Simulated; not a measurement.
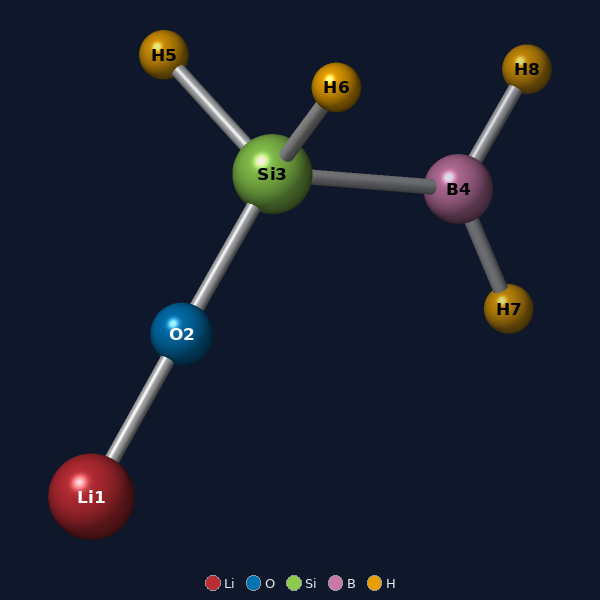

The atoms are numbered. The geometry was computed by an optimisation with PBE0-D4/def2-TZVP. No frequency run is at hand to confirm it as a minimum.

Q: How are the neighbours of atom 3 arranged?

A: Si3 has 4 neighbours (O2 at 1.60, B4 at 2.01, H5 at 1.51, H6 at 1.51 Å); the arrangement is tetrahedral.

Q: How are the neighbours of atom 4 arranged?

A: B4 has 3 neighbours (Si3 at 2.01, H7 at 1.20, H8 at 1.20 Å); the arrangement is trigonal planar.

Q: How are the neighbours of atom 2 arranged?

A: O2 has 2 neighbours (Li1 at 1.62, Si3 at 1.60 Å); the arrangement is linear.

The PBE0-D4/def2-TZVP relaxation behind this (8 atoms in its input) took 26 s of wall time on 2 threads of Arm Neoverse V2. The host was shared with other jobs. The program was a development build.
